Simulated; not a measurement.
# Ir2C3: one candidate of a structure search, part 3 of 3

The task: take a trial cell of Ir2C3 to zero force and stress.

DFT PBE, scalar-relativistic, plane waves, PAW.

### Step 5. Relaxation on the finer mesh

The end of the coarse run is made exact in the group found at a tolerance of 0.06 Å and reduced to its primitive cell.

Input file input.yaml:

```yaml
crystal:
  lattice:
    - [-1.8601090756, 1.8601090756, 3.4711216182]
    - [1.8601090756, -1.8601090756, 3.4711216182]
    - [1.8601090756, 1.8601090756, -3.4711216182]
  atoms:
    - { symbol: Ir, position: [0.2028171358, 0.2028171358, 0.0] }
    - { symbol: Ir, position: [0.7971828642, 0.7971828642, 0.0] }
    - { symbol: C, position: [0.5, 0.0, 0.5] }
    - { symbol: C, position: [0.0, 0.5, 0.5] }
    - { symbol: C, position: [0.5, 0.5, 0.0] }
basis:
  ecutwfc: 420
kpoints:
  mp_grid: { grid: [14, 14, 14] }
hamiltonian:
  xc: pbe
scf:
  occupations: { method: gaussian, width: 0.1 }
output:
  forces: true
  stress: true
  eigenvalues: true
  write_density: true
  write_potential: true
  elf: true
  volumetric_format: npy
relax:
  adjacent_minimum: "off"
  f_tol: 0.01
  max_steps: 80
  cell: { stress_tol: 0.05 }
```

Run with:

```
> dft run input.yaml --threads 1 --pin off --max-ram 2560MiB --backend cpu --events-out ev --progress --plain --runs-dir out
```

The log of the run:

```text
Warning: RAYON_NUM_THREADS=1 ignored (pool sized by the plan → 1); use --threads N
Engine: dft, aarch64-unknown-linux-gnu
Pseudopotentials: kind: paw
Pseudopotential: Ir, paw, valence charge 17, recommended cutoff 420 eV (normal), Ir.paw
Pseudopotential: C, paw, valence charge 4, recommended cutoff 420 eV (normal), C.paw
Functional definition: PBE
  parameter kappa = 0.804
  parameter beta = 0.06672455060314922
  exchange = pbe_x(kappa = kappa, mu = beta*pi^2/3)
  correlation = pbe_c(beta = beta)
Crystal: 5 atoms, lattice volume = 48.040 Å³
Basis set: ecut = 420 eV, 935 PW (Γ), exchange–correlation on 60×60×60 points (8 copies of the dense FFT grid, shifted against one another)
Bands: 28, of which v1, the nominal top of the filled ones, is band 23 counted from 1 (22 counted from 0)
Symmetry: 16 space group operations
Space group: I4/mmm (ITA 139), of the structure as read, at distance tolerance 3.6e-5 Å
k-points: 244 of 2744
Non-local potential: Ir, projectors of the file, l = 0: 3, l = 1: 2, l = 2: 2, l = 3: 1
Non-local potential: C, projectors of the file, l = 0: 2, l = 1: 2, l = 2: 1
PAW form: soft (Blöchl's): semilocal exchange-correlation on the pseudo side does not see the compensation charge
PAW one-centre angular grid: Ir, 590 points (default); XC on 64 Gauss nodes
PAW one-centre angular grid: C, 110 points (default); XC on 64 Gauss nodes
Initial density: superposition of atomic densities (neutral atoms: chi_scale 0, normalization atom), corrected by the library's trained network
Initial wavefunctions: pseudopotential atomic-orbital guess
Functional: x = pbe(κ = 0.804, μ = 0.2195149727645171), c = pbe(β = 0.06672455060314922)
SCF iter   1: F=—  HF=-24613.351961 eV  |F-HF|=—  |Δ(HF+E_count)|=         —  Δρ=1.34e-2  dr2=3.88e-2  ethr=1.77e-3  ⟨swp⟩=5.1  Hψ=25305  notcnv=0
preconditioner: auto → Kerker (q_TF=auto, 2.709 Å⁻¹)  [metal: Δε(μ)=0.009 eV  Ē_g=7.772 eV  σ=0.100 eV  W_gap=0.05  n_scr=14 (ndim 8)  ℏωp=29.3 eV  f_vac=0.000  D(μ)=2.37/eV (n_scr^D=14)]
SCF iter   2: F=—  HF=-24613.350340 eV  |F-HF|=—  |Δ(HF+E_count)|=   1.62e-3  Δρ=7.42e-3  dr2=1.10e-2  ethr=8.43e-5  ⟨swp⟩=1.0  Hψ=8785  notcnv=0  defer=2
SCF iter   3: F=—  HF=-24613.350192 eV  |F-HF|=—  |Δ(HF+E_count)|=   1.49e-4  Δρ=7.56e-4  dr2=1.66e-4  ethr=2.40e-5  ⟨swp⟩=2.1  Hψ=9952  notcnv=0  defer=2
SCF iter   4: F=—  HF=-24613.350205 eV  |F-HF|=—  |Δ(HF+E_count)|=   1.38e-5  Δρ=1.14e-4  dr2=3.36e-6  ethr=3.61e-7  ⟨swp⟩=2.4  Hψ=10006  notcnv=0  defer=2
SCF iter   5: F=—  HF=-24613.350207 eV  |F-HF|=—  |Δ(HF+E_count)|=   1.45e-6  Δρ=3.05e-5  dr2=2.32e-7  ethr=7.30e-9  ⟨swp⟩=2.2  Hψ=11871  notcnv=0  defer=2
SCF iter   6: F=-24613.350207 eV  HF=-24613.350207 eV  |F-HF|=1.13e-10  |Δ(HF+E_count)|=   9.06e-8  Δρ=5.13e-6  dr2=1.09e-8  ethr=2.17e-10  ⟨swp⟩=8.5  Hψ=39170  notcnv=0
SCF 1 converged in 6 iterations: F = -24613.350207 eV  dr2 = 1.09e-8
relax step   1: F+E_penalty+E_count = -24613.35020688 eV  Δ(F+E_penalty+E_count) = +0.000e0 eV  max|allowed force component| = 5.477e-2 eV/Å  Δτ_max = 0.0000 Å  P = +0.172 GPa  Ω = 48.040 Å³  (6 SCF iters, dr2 threshold 1.00e-7 eV, accepted)
Crystal: 5 atoms, lattice volume = 48.062 Å³
Initial density: handed on by an earlier stage of this run
Initial wavefunctions: those handed on with the density
iter 1 solved again at ethr=1.15e-7 eV; its pass at ethr=3.10e-3 eV (dr2=5.30e-5 eV) is discarded
SCF iter   1: F=—  HF=-24613.350445 eV  |F-HF|=—  |Δ(HF+E_count)|=         —  Δρ=3.67e-4  dr2=5.45e-5  ethr=1.15e-7  ⟨swp⟩=2.2  Hψ=34464  notcnv=0
preconditioner: auto → Kerker (q_TF=auto, 2.708 Å⁻¹)  [metal: Δε(μ)=0.002 eV  Ē_g=7.772 eV  σ=0.100 eV  W_gap=0.01  n_scr=14 (ndim 8)  ℏωp=29.3 eV  f_vac=0.000  D(μ)=2.41/eV (n_scr^D=22)]
SCF iter   2: F=—  HF=-24613.350439 eV  |F-HF|=—  |Δ(HF+E_count)|=   5.50e-6  Δρ=1.84e-4  dr2=1.30e-5  ethr=1.15e-7  ⟨swp⟩=1.2  Hψ=6957  notcnv=0
SCF iter   3: F=—  HF=-24613.350436 eV  |F-HF|=—  |Δ(HF+E_count)|=   3.52e-6  Δρ=3.09e-5  dr2=6.46e-7  ethr=2.83e-8  ⟨swp⟩=1.5  Hψ=7440  notcnv=0
iter 4 did not close the SCF: its close was put off for the readings that it lacked (scf_convergence_deferred on its scf_iter line)
SCF iter   4: F=-24613.350436 eV  HF=-24613.350436 eV  |F-HF|=1.84e-8  |Δ(HF+E_count)|=   2.20e-7  Δρ=8.55e-6  dr2=3.53e-8  ethr=1.40e-9  ⟨swp⟩=2.1  Hψ=8963  notcnv=0
iter 5 did not close the SCF: its close was put off for the readings that it lacked (scf_convergence_deferred on its scf_iter line)
SCF iter   5: F=-24613.350436 eV  HF=-24613.350436 eV  |F-HF|=1.11e-9  |Δ(HF+E_count)|=   8.96e-9  Δρ=2.41e-6  dr2=2.08e-9  ethr=7.68e-11  ⟨swp⟩=2.0  Hψ=10170  notcnv=0
SCF iter   6: F=-24613.350436 eV  HF=-24613.350436 eV  |F-HF|=1.09e-11  |Δ(HF+E_count)|=  3.42e-10  Δρ=3.75e-7  dr2=5.47e-11  ethr=4.52e-12  ⟨swp⟩=4.5  Hψ=34313  notcnv=0
SCF 2 converged in 6 iterations: F = -24613.350436 eV  dr2 = 5.47e-11
relax step   2: F+E_penalty+E_count = -24613.35043561 eV  Δ(F+E_penalty+E_count) = -2.287e-4 eV  max|allowed force component| = 4.506e-2 eV/Å  Δτ_max = 0.0010 Å  P = -0.033 GPa  Ω = 48.062 Å³  energy of the carried Pulay correction = -4.408e-5 eV  (6 SCF iters, dr2 threshold 5.00e-7 eV, accepted)
Crystal: 5 atoms, lattice volume = 48.031 Å³
iter 1 solved again at ethr=5.76e-7 eV; its pass at ethr=3.10e-3 eV (dr2=2.65e-4 eV) is discarded
SCF iter   1: F=—  HF=-24613.350776 eV  |F-HF|=—  |Δ(HF+E_count)|=         —  Δρ=8.51e-4  dr2=2.46e-4  ethr=5.76e-7  ⟨swp⟩=2.2  Hψ=32469  notcnv=0
preconditioner: auto → Kerker (q_TF=auto, 2.709 Å⁻¹)  [metal: Δε(μ)=0.012 eV  Ē_g=7.775 eV  σ=0.100 eV  W_gap=0.07  n_scr=14 (ndim 8)  ℏωp=29.3 eV  f_vac=0.000  D(μ)=2.45/eV (n_scr^D=22)]
SCF iter   2: F=—  HF=-24613.350738 eV  |F-HF|=—  |Δ(HF+E_count)|=   3.76e-5  Δρ=4.25e-4  dr2=5.83e-5  ethr=5.35e-7  ⟨swp⟩=1.9  Hψ=8373  notcnv=0
SCF iter   3: F=—  HF=-24613.350721 eV  |F-HF|=—  |Δ(HF+E_count)|=   1.73e-5  Δρ=5.70e-5  dr2=1.84e-6  ethr=1.27e-7  ⟨swp⟩=2.2  Hψ=9937  notcnv=0
iter 4 did not close the SCF: its close was put off for the readings that it lacked (scf_convergence_deferred on its scf_iter line)
SCF iter   4: F=-24613.350721 eV  HF=-24613.350721 eV  |F-HF|=1.97e-8  |Δ(HF+E_count)|=   4.95e-7  Δρ=1.48e-5  dr2=5.26e-8  ethr=4.00e-9  ⟨swp⟩=2.0  Hψ=10137  notcnv=0
iter 5 did not close the SCF: its close was put off for the readings that it lacked (scf_convergence_deferred on its scf_iter line)
SCF iter   5: F=-24613.350721 eV  HF=-24613.350721 eV  |F-HF|=5.02e-10  |Δ(HF+E_count)|=   7.36e-9  Δρ=1.80e-6  dr2=1.48e-9  ethr=1.14e-10  ⟨swp⟩=2.0  Hψ=10101  notcnv=0
SCF iter   6: F=-24613.350721 eV  HF=-24613.350721 eV  |F-HF|=1.46e-11  |Δ(HF+E_count)|=  7.28e-11  Δρ=3.62e-7  dr2=6.16e-11  ethr=3.21e-12  ⟨swp⟩=4.6  Hψ=34936  notcnv=0
SCF 3 converged in 6 iterations: F = -24613.350721 eV  dr2 = 6.16e-11
relax step   3: F+E_penalty+E_count = -24613.35072070 eV  Δ(F+E_penalty+E_count) = -2.851e-4 eV  max|allowed force component| = 1.407e-3 eV/Å  Δτ_max = 0.0036 Å  P = +0.051 GPa  Ω = 48.031 Å³  energy of the carried Pulay correction = +1.983e-5 eV  (6 SCF iters, dr2 threshold 1.28e-7 eV, accepted)
Crystal: 5 atoms, lattice volume = 48.042 Å³
Basis set: ecut = 420 eV, 951 PW (Γ), exchange–correlation on 60×60×60 points (8 copies of the dense FFT grid, shifted against one another)
iter 1 solved again at ethr=3.74e-9 eV; its pass at ethr=3.10e-3 eV (dr2=1.72e-6 eV) is discarded
SCF iter   1: F=—  HF=-24613.350696 eV  |F-HF|=—  |Δ(HF+E_count)|=         —  Δρ=4.70e-5  dr2=1.67e-6  ethr=3.74e-9  ⟨swp⟩=2.1  Hψ=34419  notcnv=0
preconditioner: auto → Kerker (q_TF=auto, 2.709 Å⁻¹)  [metal: Δε(μ)=0.011 eV  Ē_g=7.774 eV  σ=0.100 eV  W_gap=0.06  n_scr=14 (ndim 8)  ℏωp=29.3 eV  f_vac=0.000  D(μ)=2.45/eV (n_scr^D=22)]
SCF iter   2: F=—  HF=-24613.350699 eV  |F-HF|=—  |Δ(HF+E_count)|=   2.62e-6  Δρ=2.49e-5  dr2=4.96e-7  ethr=3.62e-9  ⟨swp⟩=1.0  Hψ=6835  notcnv=0
iter 3 did not close the SCF: its close was put off for the readings that it lacked (scf_convergence_deferred on its scf_iter line)
SCF iter   3: F=-24613.350699 eV  HF=-24613.350699 eV  |F-HF|=3.34e-9  |Δ(HF+E_count)|=   8.75e-8  Δρ=2.65e-6  dr2=5.14e-9  ethr=1.08e-9  ⟨swp⟩=2.0  Hψ=8838  notcnv=0
iter 4 did not close the SCF: its close was put off for the readings that it lacked (scf_convergence_deferred on its scf_iter line)
SCF iter   4: F=-24613.350699 eV  HF=-24613.350699 eV  |F-HF|=5.82e-11  |Δ(HF+E_count)|=   1.47e-9  Δρ=5.95e-7  dr2=1.43e-10  ethr=1.12e-11  ⟨swp⟩=2.2  Hψ=9972  notcnv=0
iter 5 did not close the SCF: its close was put off for the readings that it lacked (scf_convergence_deferred on its scf_iter line)
SCF iter   5: F=-24613.350699 eV  HF=-24613.350699 eV  |F-HF|=7.28e-12  |Δ(HF+E_count)|=  4.00e-11  Δρ=1.17e-7  dr2=6.13e-12  ethr=1.00e-12  ⟨swp⟩=1.0  Hψ=6835  notcnv=0
SCF iter   6: F=-24613.350699 eV  HF=-24613.350699 eV  |F-HF|=1.09e-11  |Δ(HF+E_count)|=  7.28e-12  Δρ=2.93e-8  dr2=3.24e-13  ethr=1.00e-12  ⟨swp⟩=4.0  Hψ=27686  notcnv=0
SCF 4 converged in 6 iterations: F = -24613.350699 eV  dr2 = 3.24e-13
relax step   4: F+E_penalty+E_count = -24613.35069890 eV  Δ(F+E_penalty+E_count) = +2.180e-5 eV  max|allowed force component| = 4.072e-4 eV/Å  Δτ_max = 0.0001 Å  P = -0.018 GPa  Ω = 48.042 Å³  energy of the carried Pulay correction = -3.259e-6 eV  (6 SCF iters, accepted)
Initial wavefunctions: pseudopotential atomic-orbital guess (no wavefunctions were taken with the density)
iter 1 solved again at ethr=5.55e-8 eV; its pass at ethr=3.10e-3 eV (dr2=2.55e-5 eV) is discarded
SCF iter   1: F=—  HF=-24613.350705 eV  |F-HF|=—  |Δ(HF+E_count)|=         —  Δρ=6.96e-5  dr2=5.18e-8  ethr=5.55e-8  ⟨swp⟩=3.2  Hψ=42647  notcnv=0
SCF iter   2: F=—  HF=-24613.350710 eV  |F-HF|=—  |Δ(HF+E_count)|=   4.54e-6  Δρ=3.54e-5  dr2=1.34e-8  ethr=1.13e-10  ⟨swp⟩=2.1  Hψ=11529  notcnv=0
iter 3 did not close the SCF: its close was put off for the readings that it lacked (scf_convergence_deferred on its scf_iter line)
SCF iter   3: F=-24613.350711 eV  HF=-24613.350711 eV  |F-HF|=7.28e-12  |Δ(HF+E_count)|=   1.27e-6  Δρ=3.27e-7  dr2=1.70e-11  ethr=2.92e-11  ⟨swp⟩=1.0  Hψ=6832  notcnv=0
iter 4 did not close the SCF: its close was put off for the readings that it lacked (scf_convergence_deferred on its scf_iter line)
SCF iter   4: F=-24613.350711 eV  HF=-24613.350711 eV  |F-HF|=3.64e-12  |Δ(HF+E_count)|=  7.28e-12  Δρ=5.94e-8  dr2=3.58e-13  ethr=1.00e-12  ⟨swp⟩=1.0  Hψ=6838  notcnv=0
iter 5 did not close the SCF: its close was put off for the readings that it lacked (scf_convergence_deferred on its scf_iter line)
SCF iter   5: F=-24613.350711 eV  HF=-24613.350711 eV  |F-HF|=1.09e-11  |Δ(HF+E_count)|=    0.00e0  Δρ=1.16e-8  dr2=2.18e-14  ethr=1.00e-12  ⟨swp⟩=1.0  Hψ=6832  notcnv=0
iter 6 did not close the SCF: its close was put off for the readings that it lacked (scf_convergence_deferred on its scf_iter line)
SCF iter   6: F=-24613.350711 eV  HF=-24613.350711 eV  |F-HF|=0.00e0  |Δ(HF+E_count)|=  3.64e-12  Δρ=2.05e-9  dr2=1.41e-15  ethr=1.00e-12  ⟨swp⟩=1.0  Hψ=6832  notcnv=0
SCF iter   7: F=-24613.350711 eV  HF=-24613.350711 eV  |F-HF|=1.46e-11  |Δ(HF+E_count)|=  1.09e-11  Δρ=4.98e-10  dr2=6.54e-17  ethr=1.00e-12  ⟨swp⟩=2.5  Hψ=19337  notcnv=0
SCF 5 converged in 7 iterations: F = -24613.350711 eV  dr2 = 6.54e-17
relax step   5: F+E_penalty+E_count = -24613.35071124 eV  Δ(F+E_penalty+E_count) = -1.234e-5 eV  max|allowed force component| = 3.929e-4 eV/Å  Δτ_max = 0.0000 Å  P = -0.017 GPa  Ω = 48.042 Å³  stress off target by 3.09e-2 GPa  SCF on the basis re-selected at this cell (its energy is not comparable with the rows above)  (7 SCF iters)
basis re-selected at this cell: Δ(F+E_penalty+E_count) = -1.234e-5 eV, ΔP = +0.001 GPa vs the last step (what re-selecting the basis moved, of the pressure what is left beyond the Pulay correction that the steps carried, after the strain that the cell walked since its last selection, with what the two solves' SCF thresholds leave and, on support functions, any second-order correction that the steps lacked; it is no measure of the basis error at this ecutwfc). This SCF's stress stands 3.09e-2 GPa from its target on what of the cell is left free (relax.cell.stress_tol is 5.00e-2 GPa) and its largest allowed force component is 3.93e-4 eV/Å (relax.f_tol is 1.00e-2 eV/Å): within both
SCF converged after 7 iterations
Free energy (F): -24613.350711 eV
Harris-Foulkes:  -24613.350711 eV  (|F-HF|=1.46e-11)
Internal energy: -24613.338474 eV  (E = F + TS)
E sigma→0 (E₀):  -24613.344593 eV
Entropy (-TS):   -0.012237 eV (-2.447 meV/atom)
Fermi energy:    20.159410 eV
--- Per-component energies (eV) ---
  E_band       = -210.749909
  E_kinetic    = 1500.098586
  E_local      = -2770.105804  (includes V_loc(G=0)·N_el)
  E_nonlocal   = 228.392574
  E_hartree    = 1043.083753
  E_xc         = -677.044373
  E_vxc        = -775.015285  (∫ρ·V_xc dr)
  E_paw        = -18741.724931  (= ΣΔE_a)
  E_vpaw       = -480.287604  (= ΣTr[D̂ρ^β])
  E_aug_tail   = 0.000118  (compensation charges beyond the density's cutoff)
  E_ewald      = -5196.038397
  E_smearing   = -0.012237  (= −TS)
  E_closure    = 0.000000  (closes the sum)
  Σ components = -24613.350711   (vs F -24613.350711, Δ=0.00e0)
--- Forces (eV/Å), atoms counted from 1 ---
  atom   1  Ir     0.00000000    -0.00000000     0.00039289
  atom   2  Ir     0.00000000     0.00000000    -0.00039289
  atom   3  C      0.00000000     0.00000000     0.00000000
  atom   4  C      0.00000000     0.00000000    -0.00000000
  atom   5  C      0.00000000     0.00000000     0.00000000
  max |Σ_I F_I| component: 1.39e-17 eV/Å
--- Stress (GPa, compression-positive) ---
       -0.030866      -0.000000       0.000000
       -0.000000      -0.030866       0.000000
        0.000000       0.000000       0.011485
  P = ⅓ Tr σ = -0.0167 GPa (-0.167 kbar)
--- Band table (eV; the first three rows and the last of 244) ---
  k-point 0: bands = ["-72.6046", "-72.5528", "-29.7528", "-29.6354", "-29.5792", "-29.5792", "-29.2436", "-29.2436", "3.0133", "11.0435", "11.0435", "11.1779", "12.6429", "12.8733", "13.1917", "14.7264", "16.5829", "17.6271", "17.6271", "18.1134", "18.1134", "19.6237", "20.6565", "21.1098", "21.1460", "22.9232", "22.9232", "24.0050"]
  k-point 1: bands = ["-72.6034", "-72.5539", "-29.7547", "-29.6416", "-29.5818", "-29.5535", "-29.2629", "-29.2420", "3.1074", "10.0686", "10.8586", "12.2932", "12.7373", "12.8908", "13.4133", "14.8022", "16.3217", "17.6680", "17.6963", "17.7179", "18.1222", "19.8583", "20.4668", "20.9396", "21.2967", "22.9333", "23.0508", "23.4167"]
  k-point 2: bands = ["-72.6003", "-72.5570", "-29.7600", "-29.6457", "-29.5891", "-29.4946", "-29.3170", "-29.2376", "3.3837", "9.1820", "10.4748", "12.9510", "13.0154", "13.5902", "13.8200", "14.8246", "15.9514", "16.9010", "17.7745", "17.8826", "18.1457", "19.8365", "20.0587", "20.8276", "21.7423", "22.3956", "22.8907", "23.1677"]
  k-point 243: bands = ["-72.5976", "-72.5598", "-29.7901", "-29.6055", "-29.5961", "-29.5961", "-29.2278", "-29.2278", "4.3189", "9.5207", "10.0639", "12.4784", "12.5211", "12.5211", "15.0085", "15.3900", "15.5460", "15.5460", "16.9587", "16.9587", "17.5097", "18.1496", "19.7625", "20.6842", "22.4742", "22.4742", "22.6436", "24.5607"]
--- Relaxed structure (4 steps of the walk, 4 accepted, 1 SCFs on fresh bases) ---
  F+E_penalty+E_count = -24613.35071124 eV   max|allowed force component| = 3.929e-4 eV/Å   (the final SCF, on the basis selected at the relaxed cell)
  cell:  # Å, volume = 48.0420 Å³
    - [-1.8583477467239289, 1.8583477467239289, 3.4778177334139952]
    - [1.8583477467239289, -1.8583477467239289, 3.4778177334139952]
    - [1.8583477467239289, 1.8583477467239289, -3.4778177334139952]
  atoms:
    - { symbol: Ir, position: [0.2021576826063327, 0.2021576826063327, -1.9893145540664736e-35] }
    - { symbol: Ir, position: [0.7978423173936673, 0.7978423173936673, -4.84992987961929e-35] }
    - { symbol: C, position: [0.49999999999999994, -2.2665553473924063e-35, 0.49999999999999994] }
    - { symbol: C, position: [-4.650736753917872e-36, 0.49999999999999994, 0.49999999999999994] }
    - { symbol: C, position: [0.49999999999999994, 0.49999999999999994, -5.480452753597447e-36] }
```

It took 80 s on 1 thread of Arm Neoverse V2, shared host; peak memory 0.53 GiB.

Relaxation path:

| step | E - E(step 1) (eV/cell) | largest force component (eV/Å) | pressure (GPa) | volume (Å³) |
| --- | --- | --- | --- | --- |
| 1 | 0.0000 | 0.0548 | 0.17 | 48.04 |
| 2 | -0.0002 | 0.0451 | -0.03 | 48.06 |
| 3 | -0.0005 | 0.0014 | 0.05 | 48.03 |
| 4 | -0.0005 | 0.0004 | -0.02 | 48.04 |
| 5 | -0.0005 | 0.0004 | -0.02 | 48.04 |

Step 1 is the start. Step 5 repeats the geometry before it on a plane-wave basis chosen anew for that cell, so its energy need not be comparable with the rows above.

Lengths and angles in the start's conventional setting:

|  | before | after | change |
| --- | --- | --- | --- |
| a (Å) | 3.720 | 3.717 | -0.1 % |
| b (Å) | 3.720 | 3.717 | -0.1 % |
| c (Å) | 6.942 | 6.956 | +0.2 % |
| volume (Å³/atom) | 9.61 | 9.61 | 0.0 % |
| shortest distance (Å) | 1.860 | 1.858 | -0.1 % |
| space group (0.01 Å) | I4/mmm | I4/mmm | same |

Forces and stress were held to the start's 16 operations: a distortion of lower symmetry was not tested.

The maps below are laid out on this run's own conventional cell (a, b, c = 3.717, 3.717, 6.956 Å).

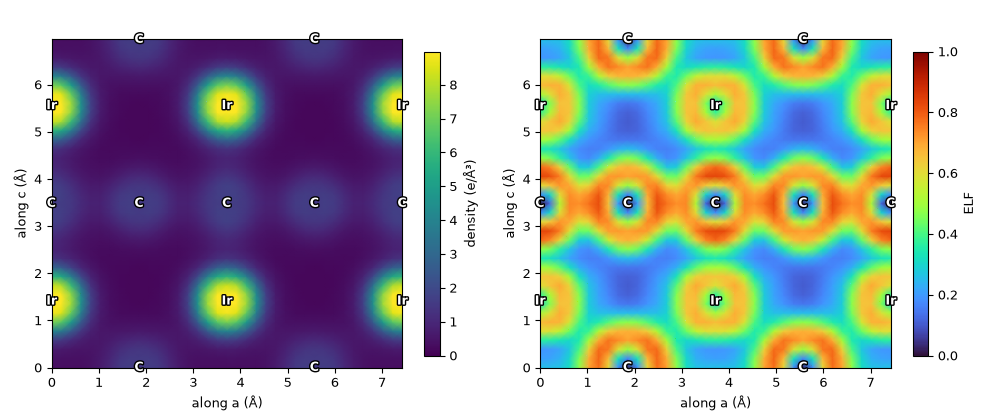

Density (left) and ELF (right) in a lattice plane of the grid's cell (edges 3.72 and 6.96 Å, at 0.000 of the third edge), which holds Ir and C. Only atoms in the plane are labelled. Both are smooth fields of the valence electrons: close to the nuclei they are not physical.

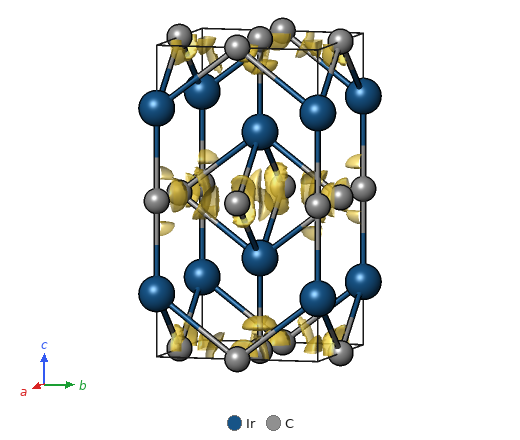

Surface of ELF = 0.76, drawn in one cell.

The highest ELF values outside the cores: 0.84 in the shell around C, 0.6 Å from C; 0.82 on the C–C line, 0.6 Å from C.

### Step 6. Changing settings: occupations.width 0.3, n_extra_bands 4

input.yaml, as its differences from that of step 5:

```diff
@@ -18,11 +18,8 @@
 scf:
-  occupations: { method: gaussian, width: 0.1 }
+  occupations: { method: gaussian, width: 0.3 }
+  n_extra_bands: 4
 output:
   forces: true
+  eigenvalues: true
   stress: true
-  eigenvalues: true
-  write_density: true
-  write_potential: true
-  elf: true
-  volumetric_format: npy
 relax:
```

Run with:

```
> dft run input.yaml --threads 1 --pin off --max-ram 2560MiB --backend cpu --events-out ev --progress --plain --runs-dir out
```

The log of the run, cut to the lines that bear on the results:

```text
Warning: RAYON_NUM_THREADS=1 ignored (pool sized by the plan → 1); use --threads N
[...]
scf.n_extra_bands = 4 over 23 filled bands (N_el = 46.0): the run solves 27 bands
[...]
Pseudopotentials: kind: paw
Pseudopotential: Ir, paw, valence charge 17, recommended cutoff 420 eV (normal), Ir.paw
Pseudopotential: C, paw, valence charge 4, recommended cutoff 420 eV (normal), C.paw
Functional definition: PBE
[...]
Crystal: 5 atoms, lattice volume = 48.040 Å³
[...]
    - [1.858473559255521, -1.858473559255521, 3.4792796919346505]
    - [1.858473559255521, 1.858473559255521, -3.4792796919346505]
  atoms:
    - { symbol: Ir, position: [0.20152195862652317, 0.20152195862652317, -1.3119082275682956e-35] }
    - { symbol: Ir, position: [0.798478041373477, 0.798478041373477, -1.690963257613076e-36] }
    - { symbol: C, position: [0.49999999999999994, 6.24698464496749e-20, 0.49999999999999994] }
    - { symbol: C, position: [6.246984644967488e-20, 0.49999999999999994, 0.49999999999999994] }
    - { symbol: C, position: [0.5, 0.5, 1.8479614452354914e-35] }
```

It took 86 s on 1 thread of Arm Neoverse V2, shared host; peak memory 0.52 GiB.

| run | ending | energy change | pressure (GPa) | gap (eV) | force (eV/Å) | cycles | time |
| --- | --- | --- | --- | --- | --- | --- | --- |
| step 5 | converged | 0 | 0.0 | 0.00 | 0.00 | - | 80 s |
| variant | converged | +0.1 meV/atom (σ→0) | 0.0 | 0.00 | 0.00 | - | 86 s |

Changing the smearing and band count hardly moves the energy: +0.1 meV/atom.

### Step 7. Summary of results

The summary covers parts 1 to 3. Changes of volume or cell count from the first structure of part 1.

```
                              quantity                                                                      value
symmetry at the end (tolerance 0.05 Å)                                               space group I4/mmm (No. 139)
                     conventional cell  a = 3.717 Å, b = 3.717 Å, c = 6.956 Å, α = 90.00°, β = 90.00°, γ = 90.00°
                                volume                                                               9.61 Å³/atom
              energy over the elements                                                              +2.02 eV/atom
                       gap on the mesh                                                               none (metal)
```

In words: The space group I4/mmm (No. 139) is kept, and the volume per atom shrinks by 13.9 % from the first guess. With a positive formation energy it can't be a ground state. No finished test with a distortion of lower symmetry is shown, so the end may be a saddle point. The runs treat Ir without spin-orbit coupling. Other magnetic orders were not searched.
